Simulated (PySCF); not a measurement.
# CoH3O3: ligand-field states

What do calculations give for the ligand-field states of CoH3O3?

Programs: PySCF 2.14.0, with routines of our own; each step states its level. All values are computed. Atoms count from 0.

### 1 The starting structure

7 atoms, charge 0, states of the metal's open shell are computed; geometry from: model start, shaken.

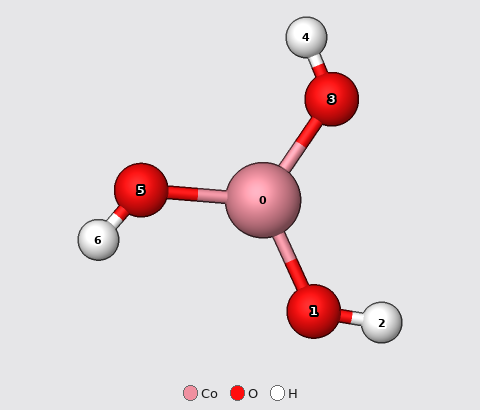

The starting geometry (cobalt pink, oxygen red, hydrogen white); sticks join atoms by distance alone.

### 2 Optimising the geometry at PBE0-D3(BJ)/def2-TZVP

Job settings and geometry (Å):

```
{"job": {"xc": "PBE0", "basis": "def2-TZVP", "d3": "d3bj", "grid": 1, "maxiter": 45, "kind": "geom"}, "charge": 0, "metal": "Co", "open_shell": "d6"}
Co     0.000020     0.004480    -0.004110
O      1.746640    -0.006820    -0.014870
H      2.300900     0.820100    -0.007380
O     -0.889310     1.531550     0.005350
H     -1.841240     1.577900    -0.000440
O     -0.869570    -1.544370    -0.006860
H     -0.485700    -2.411200    -0.027630
```

Command:

```
> OMP_NUM_THREADS=1 python lf_run.py task.json out
```

This one command runs all jobs of the session in turn.

Standard output:

```text
step   0  E = -1609.91165803  max force = 0.026775
step   1  E = -1609.91333589  max force = 0.002276
step   2  E = -1609.91339208  max force = 0.001774
step   3  E = -1609.91343471  max force = 0.001555
step   4  E = -1609.91344339  max force = 0.000667
step   5  E = -1609.91344456  max force = 0.000158
optimisation converged
```

It took 69 s on 1 thread of Arm Neoverse V2, shared host; peak memory 0.53 GiB.

Along the way:

| step | energy from step 0 (eV) | largest force component (eV/Å) |
| --- | --- | --- |
| 0 | 0.0000 | 1.3768 |
| 1 | -0.0457 | 0.1170 |
| 2 | -0.0472 | 0.0912 |
| 3 | -0.0483 | 0.0800 |
| 4 | -0.0486 | 0.0343 |
| 5 | -0.0486 | 0.0081 |

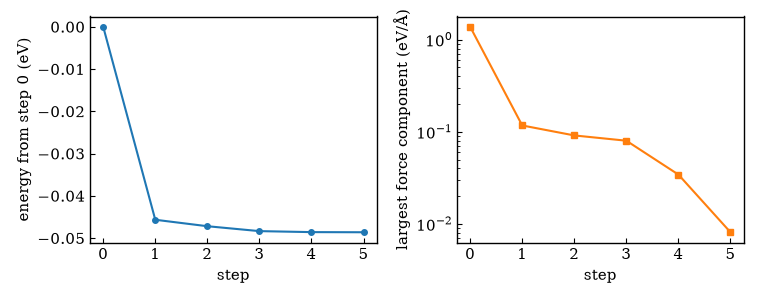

Energy and force, step by step.

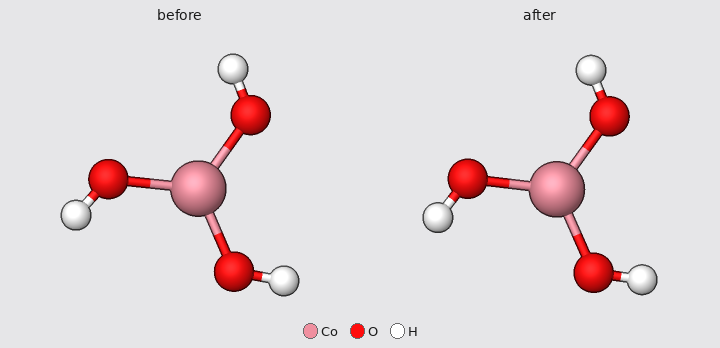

The geometry before (left) and after (right).

Distances of close pairs at the start and the end, largest changes first:

| bond | before (Å) | after (Å) | change (Å) |
| --- | --- | --- | --- |
| O1–H2 | 0.996 | 0.960 | -0.035 |
| Co0–O5 | 1.776 | 1.761 | -0.015 |
| Co0–O1 | 1.747 | 1.761 | +0.015 |
| O5–H6 | 0.948 | 0.960 | +0.012 |
| O3–H4 | 0.953 | 0.960 | +0.007 |
| Co0–O3 | 1.767 | 1.762 | -0.006 |

The end geometry stands in the next job.

| at the end point | value |
| --- | --- |
| point group (found at 0.08 Å tolerance) | C3h |
| rotational constants (GHz, main isotopes) | 6.088, 6.059, 3.037 |
| dipole moment (D) | 0.01 |
| ⟨S²⟩ | 6.018 |

### 3 Ligand-field states: state-averaged CASSCF

Job settings and geometry (Å):

```
{"job": {"kind": "lf", "basis": {"metal": "x2c-TZVPall", "ligand": "x2c-SVPall"}, "nevpt": true}, "charge": 0, "metal": "Co", "open_shell": "d6"}
Co     0.000000     0.000000     0.000000
O      1.761400     0.000009    -0.000000
H      2.266600     0.816618    -0.000000
O     -0.880708     1.525413    -0.000000
H     -1.840512     1.554624    -0.000000
O     -0.880693    -1.525422     0.000000
H     -0.426088    -2.371242     0.000000
```

Method: state-averaged CASSCF of the metal d shell, SC-NEVPT2 on the averaged canonical orbitals, state-interaction spin-orbit coupling.

Standard output:

```text
basis functions 105, electrons 54, active (6e, 5o)
stage 1: DIIS on the effective Fock matrix, level shift 0.30
cycle   1  E = -1610.6599380848  dE = -1.611e+03  max|g| = 3.514e+00
cycle   2  E = -1615.3024485363  dE = -4.643e+00  max|g| = 1.959e+00
cycle   3  E = -1617.1325386446  dE = -1.830e+00  max|g| = 1.762e+00
cycle   4  E = -1617.8371427024  dE = -7.046e-01  max|g| = 3.113e-01
cycle   5  E = -1617.9767055900  dE = -1.396e-01  max|g| = 1.682e-01
cycle   6  E = -1617.9716489100  dE =  5.057e-03  max|g| = 1.761e-01
cycle   7  E = -1617.3464529539  dE =  6.252e-01  max|g| = 6.356e-01
cycle   8  E = -1615.4327822000  dE =  1.914e+00  max|g| = 1.805e+00
cycle   9  E = -1614.2868521038  dE =  1.146e+00  max|g| = 2.232e+00
cycle  10  E = -1613.8981268027  dE =  3.887e-01  max|g| = 2.307e+00
cycle  11  E = -1613.7737196723  dE =  1.244e-01  max|g| = 2.324e+00
cycle  12  E = -1613.7380889932  dE =  3.563e-02  max|g| = 2.316e+00
cycle  13  E = -1613.7792750341  dE = -4.119e-02  max|g| = 2.289e+00
cycle  14  E = -1613.7947309395  dE = -1.546e-02  max|g| = 2.275e+00
cycle  15  E = -1613.9159957866  dE = -1.213e-01  max|g| = 2.219e+00
stage 2: quasi-Newton rotations from the point of smallest gradient
cycle  18  E = -1617.9960608208  dE = -1.936e-02  max|g| = 6.620e-02
cycle  19  E = -1618.0132562616  dE = -1.720e-02  max|g| = 3.341e-02
cycle  20  E = -1618.0138515072  dE = -5.952e-04  max|g| = 5.176e-03
cycle  21  E = -1618.0138926808  dE = -4.117e-05  max|g| = 1.671e-03
cycle  22  E = -1618.0138964482  dE = -3.767e-06  max|g| = 7.636e-04
cycle  23  E = -1618.0138970683  dE = -6.201e-07  max|g| = 1.160e-04
cycle  24  E = -1618.0138971129  dE = -4.463e-08  max|g| = 2.312e-05
cycle  25  E = -1618.0138971150  dE = -2.048e-09  max|g| = 7.145e-06
converged average energy = -1618.0138971150

 mult deg   label        CASSCF/cm-1   NEVPT2/cm-1
   5   1   5A'                 0.0           0.0
   5   2   5E''             2741.7        6484.0
   5   2   5E'             12585.9       17629.2
   3   1   3A''            21970.0       20235.0
   3   1   3A''            22019.1       20565.9
   3   2   3E'             22951.1       21397.0
   3   2   3E'             22497.0       22663.6
   3   2   3E''            24370.6       23397.5
   3   1   3A'             26072.9       23950.7
   3   2   3E''            24262.4       24766.7
   3   2   3E'             26846.8       25057.1
   3   1   3A'             29026.6       26594.4
   3   2   3E''            26445.3       28134.6
   3   2   3E''            29570.7       30342.7
   3   1   3A''            30068.2       30366.8
   3   1   3A''            30855.1       30387.7
   1   1   1A'             32603.0       30628.5
   1   1   1A'             32686.1       30708.1
   3   1   3A'             28480.3       31466.7
   1   1   1A'             33855.0       31718.0
   1   2   1E''            34539.9       32897.7
   1   1   1A''            38149.0       33878.8
   3   2   3E''            35058.5       34412.0
   1   2   1E'             36125.1       35196.2
   3   1   3A'             33592.9       35381.8
   1   1   1A''            37446.9       36100.8
   1   2   1E''            35192.7       36778.6
   1   1   1A''            38528.7       37256.4
   1   2   1E'             41287.9       37266.9
   1   1   1A'             41104.4       37616.8
   1   2   1E'             40669.4       39400.9
   1   1   1A''            37566.7       39698.0
   3   1   3A''            37565.9       39814.6
   3   2   3E'             37209.0       40033.3
   1   2   1E'             37257.5       40067.7
   3   1   3A''            37639.4       40279.2
   3   2   3E''            41602.6       40614.2
   3   2   3E'             38518.7       41024.0
   1   2   1E''            41522.2       42907.8
   1   1   1A''            47954.3       43853.4
   1   1   1A''            47489.6       43872.7
   1   1   1A'             42465.9       44332.9
   1   2   1E'             43362.0       44511.9
   3   2   3E'             44537.3       45292.0
   3   1   3A'             45503.5       46403.6
   1   2   1E''            49094.5       46564.0
   1   2   1E'             56130.2       53471.5
   1   1   1A'             56573.7       55205.8
   3   1   3A''            60384.9       56298.5
   3   1   3A''            60419.3       56464.6
   3   1   3A'             63405.2       56805.5
   1   2   1E''            60649.1       59114.4
   1   1   1A'             62487.7       60971.1
   3   2   3E''            63690.8       61202.1
   3   2   3E'             66548.0       62204.8
   1   1   1A'             71078.6       62436.5
   1   2   1E'             71847.5       65565.2
   1   2   1E''            74200.5       68865.2
   3   2   3E''            75796.4       72850.5
   1   2   1E'             76606.1       73248.3

spin-orbit levels / cm-1
      0.00  x1  5A' 0.99
     10.87  x2  5A' 0.99
     43.34  x2  5A' 1.00
   6254.56  x2  5E'' 1.00
   6400.42  x2  5E'' 0.99
   6544.01  x2  5E'' 0.99
   6670.90  x1  5E'' 1.00
   6699.35  x1  5E'' 0.99
   6821.62  x2  5E'' 1.00
  17154.82  x2  5E' 1.00
  17428.38  x1  5E' 1.00
  17428.81  x1  5E' 1.00
  17683.42  x2  5E' 1.00
  17921.28  x2  5E' 1.00
  18143.06  x1  5E' 0.99
  18144.04  x1  5E' 0.99
  20096.20  x1  3A'' 0.90 3E' 0.08
  20109.33  x2  3A'' 0.80 3A'' 0.15 3E' 0.03
  20371.31  x1  3A'' 0.85 3E' 0.12
  20525.13  x2  3A'' 0.72 3E' 0.15 3A'' 0.12
  21399.55  x2  3E' 0.98
  21549.34  x1  3E' 0.92 3A'' 0.07
  21587.56  x1  3E' 0.88 3A'' 0.11
  21589.57  x2  3E' 0.82 3A'' 0.10 3A'' 0.06
  22099.67  x2  3E' 0.88 3E'' 0.10
  22669.53  x1  3E'' 0.77 3A' 0.18
  22687.68  x2  3E' 0.86 3E'' 0.09
  22999.25  x1  3E'' 0.99
  23244.94  x1  3E' 0.97
  23258.99  x1  3E' 0.96 3A'' 0.03
```

Run time: 7.1 s. Hardware: 1 thread of Arm Neoverse V2, shared host; peak memory 0.33 GiB.

In short:

| quantity | value |
| --- | --- |
| spin-orbit constant ζ | 519 cm⁻¹ |

Powder susceptibility:

| T (K) | χT (cm³ K/mol) | μ(eff) |
| --- | --- | --- |
| 2 | 0.851 | 2.61 |
| 5 | 1.931 | 3.93 |
| 10 | 2.658 | 4.61 |
| 20 | 3.017 | 4.91 |
| 30 | 3.130 | 5.00 |
| 50 | 3.203 | 5.06 |
| 75 | 3.228 | 5.08 |
| 100 | 3.238 | 5.09 |
| 150 | 3.247 | 5.09 |
| 200 | 3.253 | 5.10 |
| 250 | 3.258 | 5.11 |
| 300 | 3.264 | 5.11 |

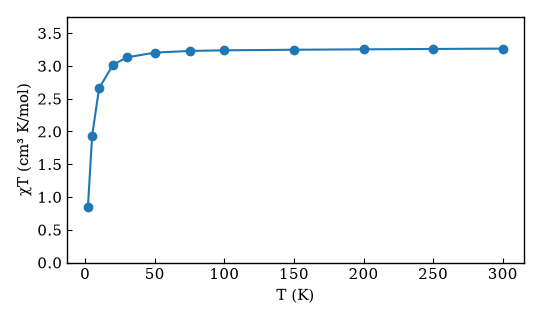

χT against temperature.

Orbitals, density, ELF and potential are computed afterwards from the orbital file.

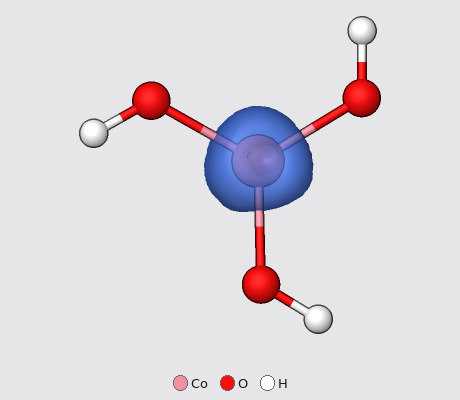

Spin density at ±0.3 e/Å³ (alpha excess blue, beta excess red).

In these pictures sticks join atoms by distance alone, so bonds to metals can be missing or extra.

### 4 Ligand-field states: state-averaged CASSCF (basis x2c-TZVPall)

The job, as its differences from that of step 3:

```diff
@@ -1,2 +1,2 @@
-{"job": {"kind": "lf", "basis": {"metal": "x2c-TZVPall", "ligand": "x2c-SVPall"}, "nevpt": true}, "charge": 0, "metal": "Co", "open_shell": "d6"}
+{"job": {"kind": "lf", "basis": "x2c-TZVPall", "nevpt": true}, "charge": 0, "metal": "Co", "open_shell": "d6"}
 Co     0.000000     0.000000     0.000000
```

With the program's defaults for keys left out, this is: state-averaged CASSCF of the metal d shell, SC-NEVPT2 on the averaged canonical orbitals, state-interaction spin-orbit coupling.

Standard output:

```text
basis functions 159, electrons 54, active (6e, 5o)
stage 1: DIIS on the effective Fock matrix, level shift 0.30
cycle   1  E = -1610.9194771669  dE = -1.611e+03  max|g| = 3.501e+00
cycle   2  E = -1615.5877921331  dE = -4.668e+00  max|g| = 2.107e+00
cycle   3  E = -1617.4093270715  dE = -1.822e+00  max|g| = 1.792e+00
cycle   4  E = -1618.0617822827  dE = -6.525e-01  max|g| = 3.836e-01
cycle   5  E = -1618.2571507710  dE = -1.954e-01  max|g| = 1.289e-01
cycle   6  E = -1618.2558449529  dE =  1.306e-03  max|g| = 1.938e-01
cycle   7  E = -1617.5559020242  dE =  6.999e-01  max|g| = 7.573e-01
cycle   8  E = -1616.0624058167  dE =  1.493e+00  max|g| = 1.440e+00
cycle   9  E = -1614.9149756127  dE =  1.147e+00  max|g| = 1.928e+00
cycle  10  E = -1614.3979986105  dE =  5.170e-01  max|g| = 2.141e+00
cycle  11  E = -1614.1558299751  dE =  2.422e-01  max|g| = 2.240e+00
cycle  12  E = -1614.0622016763  dE =  9.363e-02  max|g| = 2.269e+00
cycle  13  E = -1614.0765448075  dE = -1.434e-02  max|g| = 2.247e+00
cycle  14  E = -1614.0873867218  dE = -1.084e-02  max|g| = 2.241e+00
cycle  15  E = -1614.1073495236  dE = -1.996e-02  max|g| = 2.240e+00
stage 2: quasi-Newton rotations from the point of smallest gradient
cycle  17  E = -1618.2839152371  dE = -2.676e-02  max|g| = 1.311e-01
cycle  18  E = -1618.2909854233  dE = -7.070e-03  max|g| = 4.042e-02
cycle  19  E = -1618.2978116809  dE = -6.826e-03  max|g| = 1.033e-02
cycle  20  E = -1618.2979758684  dE = -1.642e-04  max|g| = 1.642e-03
cycle  21  E = -1618.2979828361  dE = -6.968e-06  max|g| = 8.965e-04
cycle  22  E = -1618.2979837566  dE = -9.205e-07  max|g| = 3.334e-04
cycle  23  E = -1618.2979838661  dE = -1.094e-07  max|g| = 5.994e-05
cycle  24  E = -1618.2979838777  dE = -1.167e-08  max|g| = 1.307e-05
cycle  25  E = -1618.2979838782  dE = -4.343e-10  max|g| = 3.583e-06
converged average energy = -1618.2979838782

 mult deg   label        CASSCF/cm-1   NEVPT2/cm-1
   5   1   5A'                 0.0           0.0
   5   2   5E''             2758.8        6216.6
   5   2   5E'             12833.9       17545.2
   3   1   3A''            21971.2       20087.3
   3   1   3A''            22009.1       20387.1
   3   2   3E'             23042.8       21424.1
   3   2   3E'             22457.5       22288.8
   3   2   3E''            24280.5       22678.9
   3   1   3A'             26167.3       23953.3
   3   2   3E''            24411.8       25021.2
   3   2   3E'             26958.5       25075.5
   3   1   3A'             29159.9       26637.4
   3   2   3E''            26541.6       27907.3
   3   2   3E''            29672.2       30091.8
   3   1   3A''            30221.3       30238.5
   3   1   3A''            30982.9       30266.0
   1   1   1A'             32701.7       30664.9
   1   1   1A'             32780.3       30745.1
   3   1   3A'             28588.1       31190.5
   1   1   1A'             33900.9       31584.5
   1   2   1E''            34622.3       32777.8
   1   1   1A''            38194.4       33677.7
   3   2   3E''            35374.3       34561.8
   1   2   1E'             36227.8       35037.5
   3   1   3A'             33794.2       35152.6
   1   1   1A''            37541.4       35627.3
   1   2   1E''            35291.4       36555.7
   1   1   1A''            38602.9       37273.0
   1   1   1A'             41235.4       37386.2
   1   2   1E'             41444.9       37606.3
   1   2   1E'             40807.4       38818.2
   1   1   1A''            37706.8       39460.8
   3   1   3A''            37824.6       39736.5
   1   2   1E'             37367.3       39796.5
   3   2   3E'             37508.6       39981.1
   3   1   3A''            37896.3       40156.7
   3   2   3E''            41767.4       40431.2
   3   2   3E'             38824.9       40982.2
   1   2   1E''            41720.9       42729.3
   1   1   1A''            48233.0       44137.2
   1   1   1A''            47799.0       44175.3
   1   1   1A'             42614.2       44205.1
   1   2   1E'             43555.0       44353.4
   3   2   3E'             44859.8       45242.4
   3   1   3A'             45838.8       46374.5
   1   2   1E''            49295.3       46385.0
   1   2   1E'             56421.9       53454.0
   1   1   1A'             56957.2       55228.5
   3   1   3A''            60598.8       56167.4
   3   1   3A''            60635.5       56304.5
   3   1   3A'             63658.3       56775.9
   1   2   1E''            60957.6       58972.1
   1   1   1A'             62868.6       60919.5
   3   2   3E''            63931.2       60973.7
   3   2   3E'             66904.7       62165.1
   1   1   1A'             71379.4       62426.1
   1   2   1E'             72129.1       65522.6
   1   2   1E''            74600.5       68897.1
   3   2   3E''            76387.4       72997.8
   1   2   1E'             77004.5       73177.2

spin-orbit levels / cm-1
      0.00  x1  5A' 0.99
     11.15  x2  5A' 0.99
     44.43  x2  5A' 1.00
   5989.44  x2  5E'' 1.00
   6136.18  x2  5E'' 0.99
   6280.13  x2  5E'' 0.99
   6406.21  x1  5E'' 1.00
   6436.59  x1  5E'' 0.99
   6557.79  x2  5E'' 1.00
  17071.95  x2  5E' 1.00
  17346.06  x1  5E' 1.00
  17346.45  x1  5E' 1.00
  17601.46  x2  5E' 1.00
  17839.47  x2  5E' 1.00
  18061.06  x1  5E' 0.99
  18062.12  x1  5E' 0.99
  19949.78  x2  3A'' 0.77 3A'' 0.18 3E' 0.04
  19956.14  x1  3A'' 0.91 3E' 0.06
  20207.81  x1  3A'' 0.87 3E' 0.09 3E' 0.03
  20379.33  x2  3A'' 0.71 3A'' 0.16 3E' 0.12
  21410.21  x2  3E' 0.92 3E'' 0.04
  21563.47  x1  3E' 0.93 3A'' 0.06
  21584.64  x2  3E' 0.85 3A'' 0.07 3A'' 0.06
  21595.14  x1  3E' 0.90 3A'' 0.08
  21705.63  x2  3E' 0.81 3E'' 0.12 3E' 0.05
  22015.75  x1  3E'' 0.90 3A' 0.09
  22243.80  x1  3E'' 0.99
  22299.95  x2  3E' 0.81 3E'' 0.13 3A'' 0.03
  22862.02  x2  3E'' 0.74 3E' 0.15 3A' 0.08
  22885.45  x1  3E' 0.96
```

Wall time 8.3 s (1 thread of Arm Neoverse V2, shared host); peak memory 0.41 GiB.

Key values:

| quantity | value |
| --- | --- |
| spin-orbit constant ζ | 519 cm⁻¹ |

Powder susceptibility:

| T (K) | χT (cm³ K/mol) | μ(eff) |
| --- | --- | --- |
| 2 | 0.834 | 2.58 |
| 20 | 3.020 | 4.91 |
| 100 | 3.249 | 5.10 |
| 300 | 3.276 | 5.12 |

(Continued in part 2 of 2.)
